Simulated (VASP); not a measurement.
**Mesh, vacuum, cutoff and functional for Cr(110)**

Wanted: the error that each setting leaves in the work function or ionisation potential of Cr(110).

Main program and level: VASP 6.6.1; PBEsol, spin-polarised from a ferromagnetic start; plane waves and PAW (Cr), in the first sound run; inputs show where later runs differ.

### Step 1. The starting structure

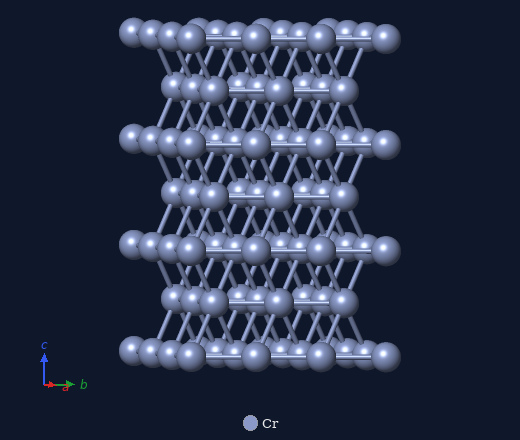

The starting structure, seen from the side, with the c axis up (chromium light blue). 3×3×1 cells are drawn. Some periodic images of atoms are drawn too.

The cell holds 7 atoms: 7 Cr. Cell: a = 2.494 Å, b = 2.494 Å, c = 30.219 Å, α = 90.0°, β = 90.0°, γ = 70.5°. Vacuum lies along c.

### Step 2. The base run

The base run sets the number that all others are held against.

Contents of INCAR:

```
SYSTEM = Cr
PREC = Normal
ENCUT = 350
EDIFF = 1E-06
NELM = 120
ISMEAR = 1
SIGMA = 0.1
LREAL = .FALSE.
ALGO = Normal
GGA = PS
NBANDS = 44
ISPIN = 2
MAGMOM = 3 3 3 3 3 3 3
LASPH = .TRUE.
LMAXMIX = 4
LORBIT = 11
LWAVE = .FALSE.
LCHARG = .FALSE.
KPAR = 4
IDIPOL = 3
LDIPOL = .TRUE.
DIPOL = 0.5 0.5 0.5
LVHAR = .TRUE.
LVACPOTAV = .TRUE.
NEDOS = 1500
```

Contents of POSCAR:

```
Cr
1.0
    2.0364675298     -1.4400000000      0.0000000000
    2.0364675298      1.4400000000      0.0000000000
    0.0000000000      0.0000000000     30.2188051789
Cr
7
Direct
    0.0000000000      0.0000000000      0.2978277912
    0.5000000000      0.5000000000      0.3652185275
    0.0000000000      0.0000000000      0.4326092637
    0.5000000000      0.5000000000      0.5000000000
    0.0000000000      0.0000000000      0.5673907363
    0.5000000000      0.5000000000      0.6347814725
    0.0000000000      0.0000000000      0.7021722088
```

Contents of KPOINTS:

```
Automatic mesh
0
Gamma
11 11 1
0 0 0
```

Potentials, in the order of the species: Cr (PBE family, release 64).

Run with:

```console
> mpirun -np 4 vasp_std
```

Output:

```text
[banner, memory and clock lines left out]
running    4 mpi-ranks, on    1 nodes
 distrk:  each k-point on    1 cores,    4 groups
 distr:  one band on    1 cores,    1 groups

 POSCAR found type information on POSCAR Cr
 POSCAR found :  1 types and       7 ions
|                                                                             |
|               ----> ADVICE to this user running VASP <----                  |
|                                                                             |
|     You enforced a specific xc type in the INCAR file but a different       |
|     [... a line on the potential file left out ...]
|     I HOPE YOU KNOW WHAT YOU ARE DOING!                                     |
|                                                                             |

 LDA part: xc-table for (Slater+PW92), standard interpolation
 POSCAR, INCAR and KPOINTS ok, starting setup
 FFT: planning ... GRIDC
 FFT: planning ... GRID_SOFT
 FFT: planning ... GRID
 WAVECAR not read
 entering main loop
       N       E                     dE             d eps       ncg     rms          rms(c)
DAV:   1     0.298198166459E+03    0.29820E+03   -0.12571E+04  6360   0.737E+02
DAV:   2    -0.470004330203E+02   -0.34520E+03   -0.31189E+03  6340   0.215E+02
DAV:   3    -0.718592768925E+02   -0.24859E+02   -0.21610E+02  6804   0.830E+01
DAV:   4    -0.729228426886E+02   -0.10636E+01   -0.10016E+01  6904   0.197E+01
DAV:   5    -0.729472961132E+02   -0.24453E-01   -0.24416E-01  7268   0.269E+00    0.388E+01
DAV:   6    -0.181048122202E+03   -0.10810E+03   -0.18378E+02 11024   0.160E+02    0.101E+02
DAV:   7    -0.555633310544E+02    0.12548E+03   -0.14540E+02 10180   0.830E+01    0.278E+01
DAV:   8    -0.109013952170E+03   -0.53451E+02   -0.91039E+01 10784   0.124E+02    0.731E+01
DAV:   9    -0.648563931493E+02    0.44158E+02   -0.37383E+01  9420   0.687E+01    0.324E+01
DAV:  10    -0.575800476142E+02    0.72763E+01   -0.21011E+01 10920   0.472E+01    0.175E+01
DAV:  11    -0.572409647618E+02    0.33908E+00   -0.55255E+00  8900   0.202E+01    0.157E+01
DAV:  12    -0.565324294707E+02    0.70854E+00   -0.17344E+00  7432   0.130E+01    0.146E+01
DAV:  13    -0.563030042766E+02    0.22943E+00   -0.18090E-01  7048   0.447E+00    0.141E+01
DAV:  14    -0.569897106211E+02   -0.68671E+00   -0.42422E-01  8028   0.654E+00    0.152E+01
DAV:  15    -0.569969337238E+02   -0.72231E-02   -0.23207E-01  7980   0.455E+00    0.138E+01
DAV:  16    -0.592861379989E+02   -0.22892E+01   -0.40053E+00  8592   0.202E+01    0.839E+00
DAV:  17    -0.618128256217E+02   -0.25267E+01   -0.15178E+00  6972   0.105E+01    0.721E+00
DAV:  18    -0.630407487709E+02   -0.12279E+01   -0.18739E+00  8912   0.130E+01    0.105E+01
DAV:  19    -0.629360774144E+02    0.10467E+00   -0.54913E-01  9140   0.716E+00    0.109E+01
DAV:  20    -0.627901817418E+02    0.14590E+00   -0.13398E-01  7844   0.324E+00    0.943E+00
DAV:  21    -0.632352256079E+02   -0.44504E+00   -0.24642E-01  8912   0.378E+00    0.708E+00
DAV:  22    -0.640326877585E+02   -0.79746E+00   -0.42771E-01 10340   0.450E+00    0.468E+00
DAV:  23    -0.643631879583E+02   -0.33050E+00   -0.11755E-01  7056   0.216E+00    0.421E+00
DAV:  24    -0.652144948850E+02   -0.85131E+00   -0.31704E-01  8412   0.369E+00    0.248E+00
DAV:  25    -0.657207119540E+02   -0.50622E+00   -0.16707E-01  7324   0.167E+00    0.243E+00
DAV:  26    -0.656565154046E+02    0.64197E-01   -0.14692E-02  6748   0.107E+00    0.245E+00
DAV:  27    -0.656233816435E+02    0.33134E-01   -0.14049E-03  8704   0.263E-01    0.252E+00
DAV:  28    -0.656712908291E+02   -0.47909E-01   -0.24712E-03  9276   0.379E-01    0.245E+00
DAV:  29    -0.661813900937E+02   -0.51010E+00   -0.21846E+00  9808   0.988E+00    0.320E+00
DAV:  30    -0.668492449099E+02   -0.66785E+00   -0.36782E-01  8112   0.298E+00    0.311E+00
[...]
DAV:  41    -0.684385595861E+02   -0.15254E-01   -0.42615E-03 10532   0.561E-01    0.590E-01
DAV:  42    -0.684517984824E+02   -0.13239E-01   -0.13374E-03  8748   0.279E-01    0.431E-01
DAV:  43    -0.684683631040E+02   -0.16565E-01   -0.39318E-03  9028   0.548E-01    0.114E-01
DAV:  44    -0.684748559926E+02   -0.64929E-02   -0.52569E-04  6816   0.163E-01    0.100E-01
DAV:  45    -0.684761370427E+02   -0.12811E-02   -0.14778E-04  8392   0.117E-01    0.579E-02
DAV:  46    -0.684762695769E+02   -0.13253E-03   -0.37638E-05  8704   0.418E-02    0.427E-02
DAV:  47    -0.684763346479E+02   -0.65071E-04   -0.70789E-06  6384   0.170E-02    0.345E-02
DAV:  48    -0.684763518967E+02   -0.17249E-04   -0.45287E-06  6048   0.145E-02    0.295E-02
DAV:  49    -0.684763585333E+02   -0.66367E-05   -0.11782E-06  4860   0.594E-03    0.264E-02
DAV:  50    -0.684763646626E+02   -0.61293E-05   -0.13937E-06  4740   0.802E-03    0.208E-02
DAV:  51    -0.684763686822E+02   -0.40196E-05   -0.16063E-05  7520   0.283E-02    0.280E-03
DAV:  52    -0.684763692303E+02   -0.54809E-06   -0.13686E-06  4872   0.666E-03
|                                                                             |
|           W    W    AA    RRRRR   N    N  II  N    N   GGGG   !!!           |
|           W    W   A  A   R    R  NN   N  II  NN   N  G    G  !!!           |
|           W    W  A    A  R    R  N N  N  II  N N  N  G       !!!           |
|           W WW W  AAAAAA  RRRRR   N  N N  II  N  N N  G  GGG   !            |
|           WW  WW  A    A  R   R   N   NN  II  N   NN  G    G                |
|           W    W  A    A  R    R  N    N  II  N    N   GGGG   !!!           |
|                                                                             |
|     Did not find any points to average over, which means that no vacuum     |
|     field-free region was found. Please increase the size of  your cell     |
|     in the dimension of the dipole correction to obtain accurate            |
|     workfunction values.                                                    |
|                                                                             |

   1 F= -.68476369E+02 E0= -.68476278E+02  d E =-.272938E-03  mag=    -0.0000
```

Elapsed: 1.9 min, on 4 MPI ranks of AMD EPYC 9R45, shared host; peak memory 1.2 GiB; 7.5 min of CPU time.

The logs omit lines about the potential files and the build; timing stands in the text.

Parts of OUTCAR (step 2):

```text
ion  position               nearest neighbor table
   1  0.000  0.000  0.298-   2 2.49   2 2.49   2 2.88   2 2.88
   2  0.500  0.500  0.365-   3 2.49   3 2.49   1 2.49   1 2.49   3 2.88   3 2.88   1 2.88   1 2.88

  LATTYP: Found a base centered orthorhombic cell.
 ALAT       =     2.8800000000
 B/A-ratio  =     1.4142135624
 C/A-ratio  =    10.4926406871

 Subroutine GETGRP returns: Found  8 space group operations
 (whereof  8 operations were pure point group operations)

The static configuration has the point symmetry D_2h.

 Found     36 irreducible k-points:

   k-points           NKPTS =     36   k-points in BZ     NKDIM =     36   number of bands    NBANDS=     44

   dimension x,y,z NGX =    12 NGY =   12 NGZ =  140
   dimension x,y,z NGXF=    24 NGYF=   24 NGZF=  280

   ENCUT  =  350.0 eV  25.72 Ry    5.07 a.u.   3.80  3.80 46.10*2*pi/ulx,y,z

   NELECT =      42.0000    total number of electrons

 k-points in reciprocal lattice and weights: Automatic mesh
   0.00000000  0.00000000  0.00000000       0.008
   0.09090909 -0.00000000  0.00000000       0.033
   0.18181818  0.00000000  0.00000000       0.033
   0.27272727  0.00000000  0.00000000       0.033
   0.36363636 -0.00000000  0.00000000       0.033
   0.45454545  0.00000000  0.00000000       0.033
   0.09090909  0.09090909  0.00000000       0.017
   0.18181818  0.09090909  0.00000000       0.033
   0.27272727  0.09090909  0.00000000       0.033
[...]
0.45454545  0.45454545  0.00000000       0.017
  -0.45454545  0.45454545  0.00000000       0.017

 dipolmoment           0.000000      0.000000      0.000000 electrons x Angstroem

 average (electrostatic) potential at core
       1 -47.8225       2 -48.0230       3 -47.9781       4 -48.0031       5 -47.9781
       6 -48.0230       7 -47.8225

 E-fermi :   0.7775

 spin component 1
 k-point     1 :       0.0000    0.0000    0.0000
  band No.  band energies     occupation
    ...
     18      -0.1195      1.00000
     19      -0.0925      1.00000
     20       0.0307      1.00000
     21       0.3934      1.00000
     22       0.4065      1.00000
     23       0.9534     -0.01607
     24       1.1468     -0.00000
     25       1.5277     -0.00000
     26       1.5652     -0.00000
     27       1.6180     -0.00000
    ...

 k-point     2 :       0.0909   -0.0000    0.0000
  band No.  band energies     occupation
    ...
     19       0.0526      1.00000
     20       0.0553      1.00000
     21       0.2071      1.00000
     22       0.5313      1.00137
     23       0.7343      0.83012
     24       0.8924     -0.03449
     25       1.1794     -0.00000
     26       1.4354     -0.00000
     27       1.4798     -0.00000
     28       1.5778     -0.00000
    ...

 k-point     3 :       0.1818    0.0000    0.0000
  band No.  band energies     occupation
    ...
     19      -0.2542      1.00000
     20      -0.0005      1.00000
     21       0.0377      1.00000
     22       0.6085      1.01899
     23       0.6862      1.01364
     24       1.0370     -0.00075
     25       1.4000     -0.00000
     26       1.4295     -0.00000
     27       1.4885     -0.00000
     28       1.5672     -0.00000
    ...

 k-point     4 :       0.2727    0.0000    0.0000
  band No.  band energies     occupation
    ...
     17      -0.5438      1.00000
     18      -0.4795      1.00000
     19      -0.4443      1.00000
     20      -0.1239      1.00000
     21      -0.1152      1.00000
     22       1.3355     -0.00000
     23       1.3523     -0.00000
     24       1.4410     -0.00000
     25       1.5395     -0.00000
     26       1.5770     -0.00000
    ...

 k-point     5 :       0.3636   -0.0000    0.0000
  band No.  band energies     occupation
    ...
     17      -0.4807      1.00000
     18      -0.0426      1.00000
     19       0.0923      1.00000
     20       0.6386      1.03219
     21       0.7262      0.87719
     22       1.4664     -0.00000
     23       1.6438     -0.00000
     24       1.7420     -0.00000
     25       1.7446     -0.00000
     26       1.7959     -0.00000
    ...

 k-point     6 :       0.4545    0.0000    0.0000
  band No.  band energies     occupation
    ...
     14      -1.2521      1.00000
     15      -0.6344      1.00000
     16      -0.3970      1.00000
     17      -0.1042      1.00000
     18       0.4255      1.00000
     19       0.7802      0.47737
     20       1.4010     -0.00000
     21       1.6013     -0.00000
     22       1.7550     -0.00000
     23       1.7570     -0.00000
    ...

  Total      -13.3574882    -12.3658247    -10.6075967      0.0000000      0.0000000      0.0000000
  in kB     -120.7502715   -111.7857388    -95.8915447      0.0000000      0.0000000      0.0000000
  external PRESSURE =    -109.4758517 kB  Pullay stress =       0.0000000 kB

  energy-cutoff  :      350.00
  volume of cell :      177.23
      direct lattice vectors                 reciprocal lattice vectors
     2.036467530 -1.440000000  0.000000000     0.245523188 -0.347222222  0.000000000
     2.036467530  1.440000000  0.000000000     0.245523188  0.347222222  0.000000000
     0.000000000  0.000000000 30.218805179     0.000000000  0.000000000  0.033091977

 POSITION                                       TOTAL-FORCE (eV/Angst)
 -----------------------------------------------------------------------------------
      0.00000      0.00000      9.00000        -0.000000      0.000000      1.188925
      2.03647      0.00000     11.03647        -0.000000      0.000000     -0.497043
      0.00000      0.00000     13.07294         0.000000      0.000000      0.011546
      2.03647      0.00000     15.10940         0.000000      0.000000      0.000000
      0.00000      0.00000     17.14587         0.000000      0.000000     -0.011546
      2.03647      0.00000     19.18234        -0.000000      0.000000      0.497043
      0.00000      0.00000     21.21881         0.000000      0.000000     -1.188925
 -----------------------------------------------------------------------------------
    total drift:                                0.000000     -0.000000      0.000000

  FREE ENERGIE OF THE ION-ELECTRON SYSTEM (eV)
  ---------------------------------------------------
  free  energy   TOTEN  =       -68.4763692303 eV

  energy  without entropy=      -68.4760962927  energy(sigma->0) =      -68.47627825

 vacuum level on the upper side and lower side of the slab         5.790         5.790

 total charge
# of ion       s       p       d       tot
------------------------------------------
    1        0.517   0.505   4.326   5.348
    2        0.541   0.680   4.390   5.611
    3        0.541   0.688   4.387   5.616
    4        0.542   0.694   4.377   5.613
    5        0.541   0.688   4.387   5.616
    6        0.541   0.680   4.390   5.611
    7        0.517   0.505   4.326   5.348
--------------------------------------------------
tot          3.740   4.439  30.584  38.763

 magnetization (x)
# of ion       s       p       d       tot
------------------------------------------
    1        0.000   0.000   0.000   0.000
    2        0.000   0.000   0.000   0.000
    3       -0.000  -0.000   0.000  -0.000
    4       -0.000  -0.000  -0.000  -0.000
    5       -0.000  -0.000   0.000  -0.000
    6        0.000   0.000   0.000   0.000
    7        0.000   0.000   0.000   0.000
--------------------------------------------------
tot          0.000   0.000   0.000   0.000

[... 6 further parts left out ...]
```

The moments of the start collapse, so the state is non-magnetic; other starts or orders were not tried. The PAW data sets were made with PBE, which is usual practice but a small mismatch for other functionals. The data set Cr keeps the semicore shell frozen, which is cheaper and a little less accurate.

This step gave:

| Property | Result |
| --- | --- |
| electronic cycles | 52 |
| electrons | 42 |
| free energy (TOTEN) | -68.4764 eV |
| energy at zero smearing | -68.4763 eV |
| Fermi energy | 0.7775 eV |
| metallic | yes |
| dipole moment | 0, 0, 0 e·Å |
| vacuum levels | 5.79, 5.79 eV |
| work functions of the upper and lower face | 5.013, 5.013 eV |
| highest filled level below the vacuum | 5.013 eV |

The spin moment in the PAW sphere vanishes on all atoms.

The planar average of the electrostatic potential oscillates, so the rows of the table below give means over windows of 2.05 Å about each position, cut where the curve ends. Its maxima inside the range that stand out by 2 % of the span (Å: eV): 10.0: -1.68, 12.1: -1.77, 14.1: -1.75, 16.1: -1.75, 18.1: -1.77, 20.2: -1.68. Its minima: 9.0: -11.8, 11.0: -12.3, 13.1: -12.2, 15.1: -12.2, 17.2: -12.2, 19.2: -12.3, 21.3: -11.8.

Zero at the Fermi level. Planar average of the electrostatic potential against height; means over each step:

| height (Å) | planar average of the electrostatic potential (eV) |
| --- | --- |
| 1.02 | 5.01 |
| 3.07 | 5.01 |
| 5.12 | 5.00 |
| 7.17 | 3.46 |
| 9.22 | -6.85 |
| 11.28 | -7.10 |
| 13.32 | -7.05 |
| 15.37 | -7.05 |
| 17.42 | -7.06 |
| 19.47 | -7.09 |
| 21.52 | -6.06 |
| 23.57 | 4.57 |
| 25.62 | 5.01 |
| 27.67 | 5.01 |
| 29.72 | 5.01 |

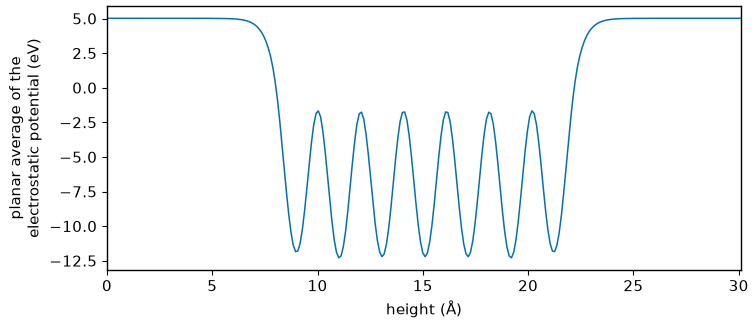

Planar average of the electrostatic potential, plotted against height.

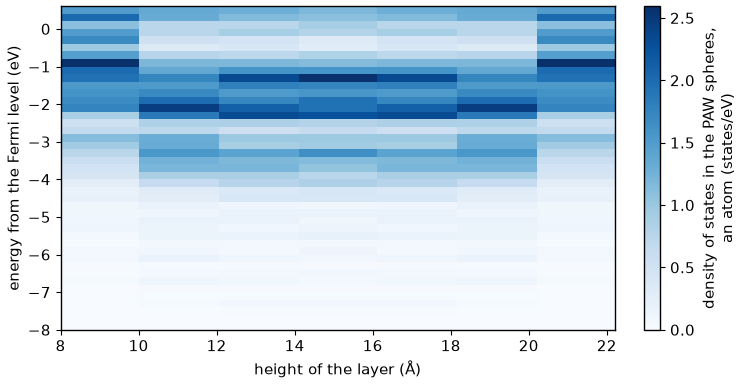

Density of states in the PAW spheres, an atom over height of the layer and energy from the Fermi level.

Force by atom:

| atom | x (eV/Å) | y (eV/Å) | z (eV/Å) | size |
| --- | --- | --- | --- | --- |
| Cr1 | 0.00 | 0.00 | 1.19 | 1.19 |
| Cr2 | 0.00 | 0.00 | -0.50 | 0.50 |
| Cr3 | 0.00 | 0.00 | 0.01 | 0.01 |
| Cr4 | 0.00 | 0.00 | 0.00 | 0.00 |
| Cr5 | 0.00 | 0.00 | -0.01 | 0.01 |
| Cr6 | 0.00 | 0.00 | 0.50 | 0.50 |
| Cr7 | 0.00 | 0.00 | -1.19 | 1.19 |

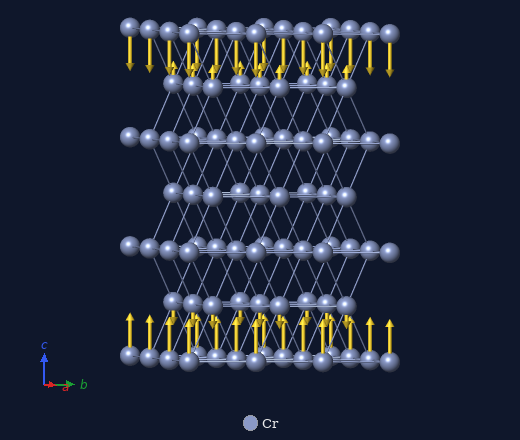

Force as arrows, the longest 1.19 eV/Å. 3×3×1 cells are drawn. Some periodic images of atoms are drawn too.

The highest filled level lies 5.01 eV below the vacuum at the upper face.

The map of layer states is cut here 0.5 eV above the Fermi level, so it leaves out the states above that.

[end of part 1 of 6]

[Lines on the potential files, build, host, timing and source positions are cut from VASP's logs without a mark.]

[Logs are printed without paths, hosts, clocks, repeated set-up lines and the standing remarks that a program may print on its own settings, such as how far it seeks lower states.]

[Hosts, paths, dates, database ids (printed as entryN), source tags and the programs' standing remarks are cut or masked in the printed files.]

[Runs that stopped without an error message from VASP are left out.]

[In band tables of VASP the shares of atoms and orbitals are scaled to a sum of 1 inside the atoms' spheres.]
